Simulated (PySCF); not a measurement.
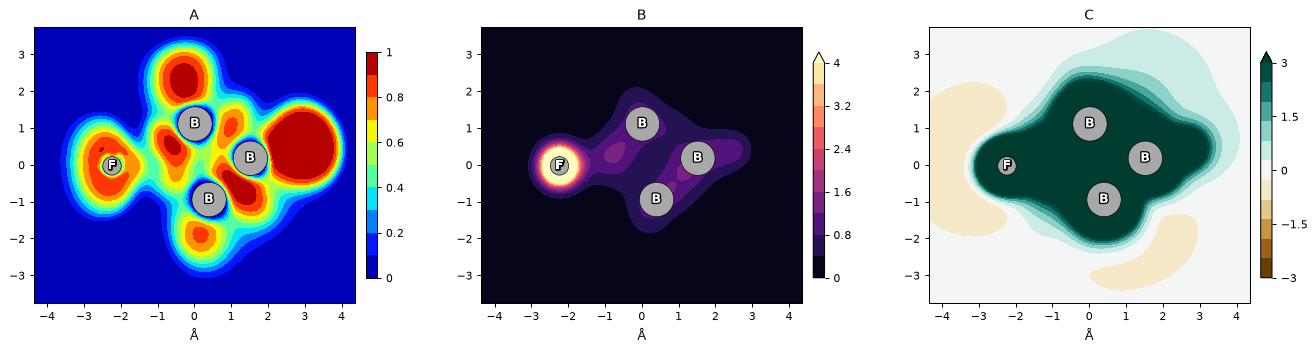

C$_{2}$H$_{7}$B$_{4}$F: 3 fields on the plane of atoms B3, B4 and B5, with unlabelled colour scales. Grey discs cover the atomic cores.

Geometry: GFN2-xTB.

Computed with PBE0/pcSseg-1, SCF density, in a acetonitrile solvent model, non-relativistic (PySCF).

The calculation's input:

```
{"job": {"kind": "nmr", "xc": "PBE0", "basis": "pcSseg-1", "solvent": "acetonitrile", "pop": false}, "charge": 0, "multiplicity": 1}
C     -0.677005    -0.883510     0.244491
B     -1.952787    -0.006102     0.421612
B      0.910168     0.631340    -1.016589
B      1.017953     1.155859     0.670884
B      0.837924    -0.414802     0.790749
C      0.202976    -0.691818    -0.891965
H     -0.912330    -1.943734     0.375609
H     -2.040764     0.817566     1.247760
H      1.651758     0.937964    -1.865725
H      1.478277     2.102587     1.174294
H      1.546348    -1.267382     1.177612
F      0.523269    -1.792558    -1.617213
H     -2.867399    -0.205805    -0.285037
H      0.281613     1.560395    -0.426482
```

Run with:

```sh
OMP_NUM_THREADS=1 python ens_run.py task.json out
```

Which field does each panel show? The fields are: electron density, electron localisation function and electrostatic potential.

Panel A: electron localisation function. Panel B: electron density. Panel C: electrostatic potential (strongly positive close to the atoms, with negative regions outside electron-rich atoms). From the grid: B–B (1.59 Å): ρ is about 1.2 e/Å³ halfway; the ELF peaks at about 0.95 between the atoms (localised, covalent bonding).

The PBE0/pcSseg-1 NMR shielding run behind this (14 atoms in its input) took 31 s (wall time) on one thread of Arm Neoverse N1, with a peak memory of 0.82 GiB. The host was shared with other jobs, which can slow a run.
